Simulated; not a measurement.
Run report: C$_{2}$H$_{12}$Si$_{3}$, geometry relaxation

- system: C$_{2}$H$_{12}$Si$_{3}$
- method: RKS PBE0-D4/def2-TZVP

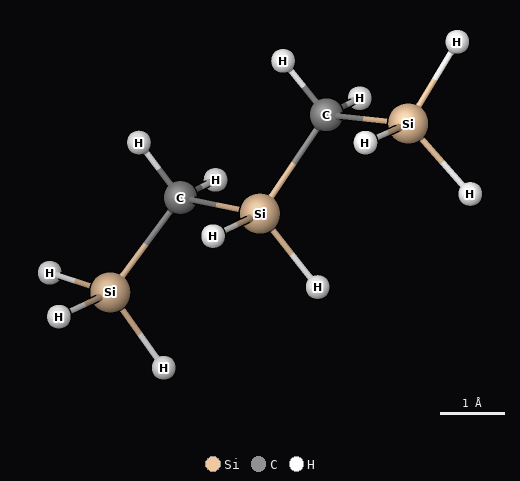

**Figure 1.** The input geometry (ball-and-stick view, seen at a tilt). Bond lengths as drawn: C–H 1.11 Å, C–Si 1.89 to 1.90 Å and H–Si 1.51 Å.

Results in brief

```csv
quantity,value
outcome,converged
total energy,−25892.0231 eV
mean-field energy,−25891.6714 eV
SCF solution under orbital rotations,stable
largest force (length of the vector) at the end,0.002 eV/Å
hardware,"4 threads of Arm Neoverse V1, 24 GiB of memory available, shared host"
wall time,47 s (CPU time 2.9 min)
peak memory,0.81 GiB
```

The input
```yaml
crystal:
  periodic: [false, false, false]
  atoms:
    - { symbol: Si, position_ang: [-3.15208009, -0.35059773, -0.45690401] }
    - { symbol: C, position_ang: [-1.48061249, -0.90511861, 0.23872836] }
    - { symbol: Si, position_ang: [-0.02056232, 0.23816943, -0.15151372] }
    - { symbol: C, position_ang: [1.59512895, -0.41379723, 0.59388527] }
    - { symbol: Si, position_ang: [3.12600919, 0.65133616, 0.26663813] }
    - { symbol: H, position_ang: [-3.52688276, 1.00053324, 0.09135573] }
    - { symbol: H, position_ang: [-4.23868587, -1.32822722, -0.09074796] }
    - { symbol: H, position_ang: [-3.08981412, -0.25301672, -1.95798563] }
    - { symbol: H, position_ang: [-1.57205785, -1.0016838, 1.34276786] }
    - { symbol: H, position_ang: [-1.25357082, -1.92005963, -0.1548869] }
    - { symbol: H, position_ang: [-0.30358575, 1.61371866, 0.39653676] }
    - { symbol: H, position_ang: [0.13262977, 0.35964339, -1.64630034] }
    - { symbol: H, position_ang: [1.46435164, -0.51583988, 1.69346549] }
    - { symbol: H, position_ang: [1.78412419, -1.43509744, 0.19663191] }
    - { symbol: H, position_ang: [3.37206349, 0.77636822, -1.21338395] }
    - { symbol: H, position_ang: [4.35042364, 0.04328517, 0.90037538] }
    - { symbol: H, position_ang: [2.9358612, 2.03265399, 0.83446762] }
basis:
  gaussian: { orbitals: def2-TZVP }
hamiltonian:
  xc: pbe0
  dispersion: d4
relax:
  f_tol: 0.004
  max_steps: 150
```

Run as:
```bash
dft run input.yaml --threads 4 --pin off --max-ram 10240MiB --backend cpu --events-out ev --progress --plain --runs-dir out
```

Output
```
The last accepted step is kept in [file] (removed where the run ends without a failure and the disk answers)
Engine: dft, aarch64-unknown-linux-gnu
Functional definition: PBE0
  parameter a = 0.25
  parameter kappa = 0.804
  parameter beta = 0.06672455060314922
  exchange = (1 - a)*pbe_x(kappa = kappa, mu = beta*pi^2/3) + a*exact_x
  correlation = pbe_c(beta = beta)
1692 factors; their error is unknown
mean field evaluation 1: about -25882.1937 eV, gradient 6.4e1 eV
mean field evaluation 2: about -25875.7511 eV, gradient 7.5e1 eV
mean field evaluation 4: about -25891.5097 eV, gradient 2.1e0 eV
mean field evaluation 8: about -25891.6151 eV, gradient 5.0e-2 eV
mean field -25891.61507122 eV, -951.4993039003 hartree, gradient 4.8e-5 eV, S^2 0.000000; 0 other end points of the search recorded, 0 dependent functions left out
the calculation of the forces begins
reference -25891.61511698 eV, -951.4993055821 hartree; 33, 33 occupied and 212, 212 virtual orbitals, 1692 factors
relax step   1: F+E_penalty+E_count = -25891.96275149 eV  Δ(F+E_penalty+E_count) = +0.000e0 eV  max|allowed force component| = 5.089e-1 eV/Å  Δτ_max = 0.0000 Å  (26 SCF iters, accepted)
these checks for a lower state are left out or cut short: starts, cluster_reference, orbital_swaps, neighbouring_geometries, increment
1692 factors; their error is unknown
mean field evaluation 16: about -25891.5673 eV, gradient 1.9e0 eV
mean field -25891.66673383 eV, -951.5012024663 hartree, gradient 7.8e-6 eV, S^2 0.000000; 0 other end points of the search recorded, 0 dependent functions left out
the calculation of the forces begins
reference -25891.66677927 eV, -951.5012041361 hartree; 33, 33 occupied and 212, 212 virtual orbitals, 1692 factors
relax step   2: F+E_penalty+E_count = -25892.01674295 eV  Δ(F+E_penalty+E_count) = -5.399e-2 eV  max|allowed force component| = 1.495e-1 eV/Å  Δτ_max = 0.0391 Å  (30 SCF iters, accepted)
these checks for a lower state are left out or cut short: starts, cluster_reference, orbital_swaps, neighbouring_geometries, increment
1692 factors; their error is unknown
mean field -25891.67143351 eV, -951.5013751764 hartree, gradient 7.6e-6 eV, S^2 0.000000; 0 other end points of the search recorded, 0 dependent functions left out
the calculation of the forces begins
reference -25891.67147878 eV, -951.5013768399 hartree; 33, 33 occupied and 212, 212 virtual orbitals, 1692 factors
relax step   3: F+E_penalty+E_count = -25892.02261342 eV  Δ(F+E_penalty+E_count) = -5.870e-3 eV  max|allowed force component| = 1.272e-2 eV/Å  Δτ_max = 0.0180 Å  (30 SCF iters, accepted)
these checks for a lower state are left out or cut short: starts, cluster_reference, orbital_swaps, neighbouring_geometries, increment
1692 factors; their error is unknown
mean field evaluation 32: about -25891.6714 eV, gradient 1.9e-4 eV
mean field -25891.67135035 eV, -951.5013721202 hartree, gradient 1.7e-5 eV, S^2 0.000000; 0 other end points of the search recorded, 0 dependent functions left out
the calculation of the forces begins
reference -25891.67139560 eV, -951.5013737829 hartree; 33, 33 occupied and 212, 212 virtual orbitals, 1692 factors
relax step   4: F+E_penalty+E_count = -25892.02276038 eV  Δ(F+E_penalty+E_count) = -1.470e-4 eV  max|allowed force component| = 5.325e-3 eV/Å  Δτ_max = 0.0062 Å  (23 SCF iters, accepted)
these checks for a lower state are left out or cut short: starts, cluster_reference, orbital_swaps, neighbouring_geometries, increment
1692 factors; their error is unknown
mean field -25891.67136255 eV, -951.5013725685 hartree, gradient 7.5e-6 eV, S^2 0.000000; 0 other end points of the search recorded, 0 dependent functions left out
the calculation of the forces begins
reference -25891.67140776 eV, -951.5013742299 hartree; 33, 33 occupied and 212, 212 virtual orbitals, 1692 factors
relax step   5: F+E_penalty+E_count = -25892.02297985 eV  Δ(F+E_penalty+E_count) = -2.195e-4 eV  max|allowed force component| = 1.647e-2 eV/Å  Δτ_max = 0.0146 Å  (30 SCF iters, accepted)
these checks for a lower state are left out or cut short: starts, cluster_reference, orbital_swaps, neighbouring_geometries, increment
1692 factors; their error is unknown
mean field -25891.67137582 eV, -951.5013730560 hartree, gradient 7.5e-6 eV, S^2 0.000000; 0 other end points of the search recorded, 0 dependent functions left out
the calculation of the forces begins
reference -25891.67142100 eV, -951.5013747166 hartree; 33, 33 occupied and 212, 212 virtual orbitals, 1692 factors
relax step   6: F+E_penalty+E_count = -25892.02306795 eV  Δ(F+E_penalty+E_count) = -8.810e-5 eV  max|allowed force component| = 8.479e-3 eV/Å  Δτ_max = 0.0147 Å  (30 SCF iters, accepted)
these checks for a lower state are left out or cut short: starts, cluster_reference, orbital_swaps, neighbouring_geometries, increment
1692 factors; their error is unknown
mean field -25891.67135045 eV, -951.5013721237 hartree, gradient 1.0e-5 eV, S^2 0.000000; 0 other end points of the search recorded, 0 dependent functions left out
the calculation of the forces begins
reference -25891.67139563 eV, -951.5013737841 hartree; 33, 33 occupied and 212, 212 virtual orbitals, 1692 factors
relax step   7: F+E_penalty+E_count = -25892.02307239 eV  Δ(F+E_penalty+E_count) = -4.440e-6 eV  max|allowed force component| = 2.086e-3 eV/Å  Δτ_max = 0.0019 Å  (22 SCF iters, accepted)
1692 factors; their error is unknown
mean field evaluation 64: about -25891.6713 eV, gradient 2.7e-1 eV
```

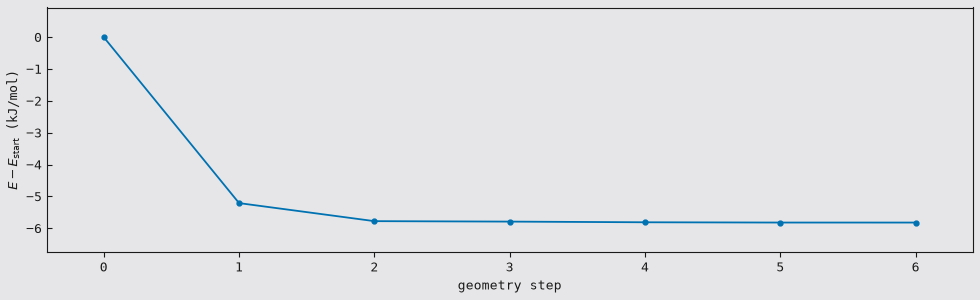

**Figure 2.** Progress of the relaxation, step by step (the first geometry is step 0 here and step 1 in the log).

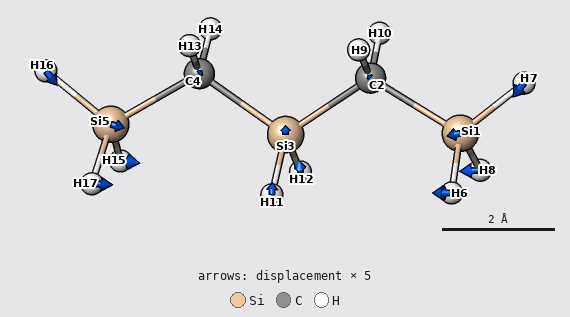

**Figure 3.** The starting structure with the displacements as blue arrows, magnified 5 times (ball-and-stick view, seen at a tilt). The two geometries are laid on each other by the best rigid fit. The energy falls by 5.82 kJ/mol in 6 geometry steps. The largest force component goes from 0.51 to 0.0021 eV/Å. The largest moves after the best rigid fit, 0.078 Å, are those of H6 and H17. Largest moves by element: H 0.078 Å, Si 0.054 Å, C 0.017 Å. Among the contacts that change: C2–Si3 1.895 → 1.873 Å, C4–Si5 1.893 → 1.872 Å, Si1–H6 1.506 → 1.487 Å, C2–H10 1.112 → 1.096 Å. (Atoms are counted from 1 in the order of the input.)

```
mean field -25891.67135045 eV, -951.5013721237 hartree, gradient 9.9e-6 eV, S^2 0.000000; 1 other end points of the search recorded, 0 dependent functions left out
the calculation of the forces begins
reference -25891.67139563 eV, -951.5013737841 hartree; 33, 33 occupied and 212, 212 virtual orbitals, 1692 factors
Total energy: -25892.02311757 eV, -951.5142993273 hartree
Atom 0 at    -3.102030    -0.331557    -0.458019 Å, force     0.001983     0.000789    -0.000034 eV/Å
Atom 1 at    -1.468500    -0.913572     0.246563 Å, force     0.000559    -0.000167     0.000175 eV/Å
Atom 2 at    -0.018032     0.208682    -0.132579 Å, force     0.000140    -0.001661     0.001103 eV/Å
Atom 3 at     1.584816    -0.425967     0.598964 Å, force    -0.000499    -0.000341     0.000041 eV/Å
Atom 4 at     3.074069     0.654123     0.253812 Å, force    -0.002086     0.000168    -0.000465 eV/Å
Atom 5 at    -3.449179     1.008920     0.085148 Å, force    -0.001331    -0.000315     0.000714 eV/Å
Atom 6 at    -4.200661    -1.275111    -0.114632 Å, force    -0.000292     0.000870    -0.000599 eV/Å
Atom 7 at    -3.017532    -0.230542    -1.939602 Å, force    -0.001105    -0.001058    -0.000418 eV/Å
Atom 8 at    -1.568842    -1.008485     1.333474 Å, force    -0.000002     0.000542     0.000069 eV/Å
Atom 9 at    -1.254128    -1.914404    -0.144376 Å, force     0.000098     0.000192    -0.000485 eV/Å
Atom 10 at    -0.297580     1.568459     0.408278 Å, force     0.000013    -0.000064    -0.000023 eV/Å
Atom 11 at     0.133063     0.329970    -1.609776 Å, force    -0.000012     0.000013     0.000067 eV/Å
Atom 12 at     1.465515    -0.523282     1.683745 Å, force    -0.000168     0.000509     0.000044 eV/Å
Atom 13 at     1.780725    -1.429972     0.206473 Å, force    -0.000053     0.000161    -0.000510 eV/Å
Atom 14 at     3.294189     0.775215    -1.212241 Å, force     0.001443    -0.000653    -0.000117 eV/Å
Atom 15 at     4.304231     0.082934     0.866711 Å, force     0.000140     0.000924    -0.000573 eV/Å
Atom 16 at     2.862615     2.016858     0.811188 Å, force     0.001172     0.000091     0.001009 eV/Å
Dipole moment:     0.025465    -0.293448     0.185403 e Å
```

Trajectory as extended XYZ (Å, eV, eV/Å), 7 frames, from step=1 to step=7
```
17
Properties=species:S:1:pos:R:3:forces:R:3 step=1 energy=-25891.96275
Si   -3.1521   -0.3506   -0.4569    0.0604  -0.0017   0.0137
C    -1.4806   -0.9051    0.2387    0.0200  -0.1692   0.1081
Si   -0.0206    0.2382   -0.1515    0.0057  -0.0660   0.0416
C     1.5951   -0.4138    0.5939    0.0094  -0.1708   0.1070
Si    3.1260    0.6513    0.2666   -0.0584  -0.0207   0.0000
H    -3.5269    1.0005    0.0914    0.0865  -0.2866  -0.1113
H    -4.2387   -1.3282   -0.0907    0.2377   0.2081  -0.0764
H    -3.0898   -0.2530   -1.9580   -0.0052  -0.0237   0.3185
H    -1.5721   -1.0017    1.3428    0.0414   0.0506  -0.5089
H    -1.2536   -1.9201   -0.1549   -0.1035   0.4709   0.1759
H    -0.3036    1.6137    0.3965    0.0588  -0.2879  -0.1101
H     0.1326    0.3596   -1.6463   -0.0312  -0.0297   0.3111
H     1.4644   -0.5158    1.6935    0.0590   0.0531  -0.5070
H     1.7841   -1.4351    0.1966   -0.0876   0.4734   0.1773
H     3.3721    0.7764   -1.2134   -0.0587  -0.0318   0.3124
H     4.3504    0.0433    0.9004   -0.2669   0.1274  -0.1348
H     2.9359    2.0327    0.8345    0.0328  -0.2954  -0.1171
17
Properties=species:S:1:pos:R:3:forces:R:3 step=2 energy=-25892.01674
Si   -3.1262   -0.3448   -0.4550    0.0817  -0.0373   0.0403
C    -1.4698   -0.9020    0.2392   -0.0024  -0.0001  -0.0003
Si   -0.0202    0.2335   -0.1485    0.0096  -0.1111   0.0703
C     1.5841   -0.4142    0.5918    0.0023   0.0006   0.0002
Si    3.0999    0.6488    0.2626   -0.0731  -0.0620   0.0225
H    -3.4945    0.9935    0.0904    0.0216  -0.0634  -0.0290
H    -4.2029   -1.3127   -0.0926    0.0455   0.0536  -0.0231
H    -3.0611   -0.2496   -1.9419   -0.0003  -0.0011   0.0730
H    -1.5619   -0.9969    1.3315    0.0124   0.0182  -0.1495
H    -1.2463   -1.9061   -0.1514   -0.0295   0.1399   0.0488
H    -0.3006    1.5956    0.3959    0.0134  -0.0626  -0.0289
H     0.1319    0.3522   -1.6294   -0.0078  -0.0020   0.0698
H     1.4560   -0.5141    1.6801    0.0161   0.0187  -0.1491
H     1.7724   -1.4242    0.1979   -0.0264   0.1404   0.0491
H     3.3408    0.7702   -1.2042   -0.0156  -0.0035   0.0713
H     4.3129    0.0471    0.8901   -0.0534   0.0378  -0.0346
H     2.9082    2.0160    0.8266    0.0060  -0.0660  -0.0307
17
Properties=species:S:1:pos:R:3:forces:R:3 step=3 energy=-25892.02261
Si   -3.1127   -0.3433   -0.4531    0.0122   0.0052  -0.0006
C    -1.4656   -0.9012    0.2395   -0.0036   0.0076  -0.0054
Si   -0.0195    0.2255   -0.1434   -0.0001   0.0011  -0.0007
C     1.5799   -0.4147    0.5912    0.0022   0.0085  -0.0048
Si    3.0864    0.6461    0.2614   -0.0127   0.0012  -0.0035
H    -3.4766    0.9929    0.0890    0.0004   0.0044   0.0038
H    -4.1929   -1.3029   -0.0964   -0.0021   0.0000  -0.0004
H    -3.0448   -0.2456   -1.9355    0.0023  -0.0012  -0.0052
H    -1.5589   -0.9952    1.3269   -0.0010  -0.0047   0.0112
H    -1.2445   -1.9008   -0.1501    0.0016  -0.0121  -0.0009
H    -0.2990    1.5851    0.3969   -0.0013   0.0051   0.0044
H     0.1316    0.3467   -1.6202    0.0010  -0.0016  -0.0065
H     1.4537   -0.5132    1.6749   -0.0001  -0.0045   0.0113
H     1.7688   -1.4197    0.1985    0.0024  -0.0119  -0.0008
H     3.3231    0.7689   -1.2017   -0.0007  -0.0016  -0.0055
H     4.3016    0.0535    0.8838    0.0020   0.0007   0.0001
H     2.8921    2.0100    0.8213   -0.0026   0.0039   0.0034
17
Properties=species:S:1:pos:R:3:forces:R:3 step=4 energy=-25892.02276
Si   -3.1090   -0.3406   -0.4539   -0.0036  -0.0036   0.0014
C    -1.4649   -0.9030    0.2408   -0.0026   0.0000  -0.0005
Si   -0.0193    0.2237   -0.1422    0.0004  -0.0045   0.0029
C     1.5795   -0.4167    0.5923    0.0025   0.0007   0.0001
Si    3.0823    0.6475    0.2596    0.0041  -0.0023   0.0023
H    -3.4711    0.9959    0.0892    0.0028   0.0023  -0.0004
H    -4.1911   -1.2985   -0.0987   -0.0053   0.0019  -0.0023
H    -3.0391   -0.2434   -1.9365    0.0029   0.0018  -0.0010
H    -1.5593   -0.9974    1.3284   -0.0004  -0.0005   0.0015
H    -1.2447   -1.9031   -0.1489    0.0000  -0.0017  -0.0003
H    -0.2989    1.5832    0.3989   -0.0002   0.0013  -0.0003
H     0.1320    0.3442   -1.6193    0.0000   0.0008  -0.0011
H     1.4544   -0.5153    1.6764    0.0002  -0.0004   0.0016
H     1.7695   -1.4219    0.1998    0.0006  -0.0016  -0.0003
H     3.3174    0.7693   -1.2040   -0.0031   0.0009  -0.0016
H     4.2991    0.0572    0.8810    0.0048   0.0036  -0.0011
H     2.8861    2.0111    0.8202   -0.0032   0.0013  -0.0010
17
Properties=species:S:1:pos:R:3:forces:R:3 step=5 energy=-25892.02298
Si   -3.1050   -0.3364   -0.4557   -0.0093   0.0039  -0.0044
C    -1.4662   -0.9080    0.2436    0.0002  -0.0165   0.0101
Si   -0.0187    0.2167   -0.1377   -0.0004   0.0043  -0.0027
C     1.5816   -0.4212    0.5954    0.0026  -0.0161   0.0104
Si    3.0777    0.6503    0.2569    0.0084   0.0068  -0.0023
H    -3.4596    1.0023    0.0876    0.0012  -0.0026  -0.0013
H    -4.1958   -1.2871   -0.1065    0.0001   0.0028  -0.0017
H    -3.0277   -0.2371   -1.9379    0.0002   0.0000   0.0031
H    -1.5632   -1.0029    1.3311    0.0007   0.0026  -0.0087
H    -1.2486   -1.9088   -0.1465   -0.0015   0.0088   0.0015
H    -0.2983    1.5768    0.4030    0.0008  -0.0043  -0.0010
H     0.1325    0.3379   -1.6151   -0.0003  -0.0010   0.0043
H     1.4591   -0.5195    1.6801    0.0005   0.0025  -0.0087
H     1.7743   -1.4262    0.2031   -0.0017   0.0088   0.0015
H     3.3052    0.7719   -1.2082   -0.0009  -0.0001   0.0030
H     4.3016    0.0698    0.8740   -0.0006   0.0027  -0.0018
H     2.8738    2.0138    0.8159    0.0000  -0.0028  -0.0014
17
Properties=species:S:1:pos:R:3:forces:R:3 step=6 energy=-25892.02307
Si   -3.1023   -0.3317   -0.4580   -0.0058  -0.0010  -0.0006
C    -1.4685   -0.9130    0.2462    0.0041  -0.0074   0.0054
Si   -0.0181    0.2090   -0.1328   -0.0004   0.0043  -0.0027
C     1.5848   -0.4254    0.5986   -0.0027  -0.0085   0.0046
Si    3.0743    0.6541    0.2539    0.0058   0.0008   0.0007
H    -3.4509    1.0083    0.0857    0.0017  -0.0012  -0.0016
H    -4.2006   -1.2757   -0.1144    0.0014   0.0005   0.0000
H    -3.0191   -0.2314   -1.9398    0.0009   0.0011   0.0022
H    -1.5684   -1.0082    1.3333   -0.0014   0.0022  -0.0034
H    -1.2537   -1.9140   -0.1444   -0.0020   0.0037  -0.0009
H    -0.2976    1.5688    0.4081    0.0003  -0.0011  -0.0009
H     0.1331    0.3302   -1.6101   -0.0002   0.0004   0.0014
H     1.4650   -0.5231    1.6835    0.0014   0.0026  -0.0031
H     1.7802   -1.4297    0.2064    0.0009   0.0042  -0.0006
H     3.2960    0.7748   -1.2121   -0.0017   0.0007   0.0019
H     4.3043    0.0824    0.8670   -0.0014   0.0001  -0.0003
H     2.8643    2.0169    0.8121   -0.0009  -0.0016  -0.0019
17
Properties=species:S:1:pos:R:3:forces:R:3 step=7 energy=-25892.02307
Si   -3.1020   -0.3316   -0.4580    0.0020   0.0008   0.0000
C    -1.4685   -0.9136    0.2466    0.0006  -0.0002   0.0002
Si   -0.0180    0.2087   -0.1326    0.0001  -0.0017   0.0011
C     1.5848   -0.4260    0.5990   -0.0005  -0.0003   0.0000
Si    3.0741    0.6541    0.2538   -0.0021   0.0002  -0.0005
H    -3.4492    1.0089    0.0851   -0.0013  -0.0003   0.0007
H    -4.2007   -1.2751   -0.1146   -0.0003   0.0009  -0.0006
H    -3.0175   -0.2305   -1.9396   -0.0011  -0.0011  -0.0004
H    -1.5688   -1.0085    1.3335    0.0000   0.0005   0.0001
H    -1.2541   -1.9144   -0.1444    0.0001   0.0002  -0.0005
H    -0.2976    1.5685    0.4083    0.0000  -0.0001   0.0000
H     0.1331    0.3300   -1.6098    0.0000   0.0000   0.0001
H     1.4655   -0.5233    1.6837   -0.0002   0.0005   0.0000
H     1.7807   -1.4300    0.2065   -0.0001   0.0002  -0.0005
H     3.2942    0.7752   -1.2122    0.0014  -0.0007  -0.0001
H     4.3042    0.0829    0.8667    0.0001   0.0009  -0.0006
H     2.8626    2.0169    0.8112    0.0012   0.0001   0.0010
```
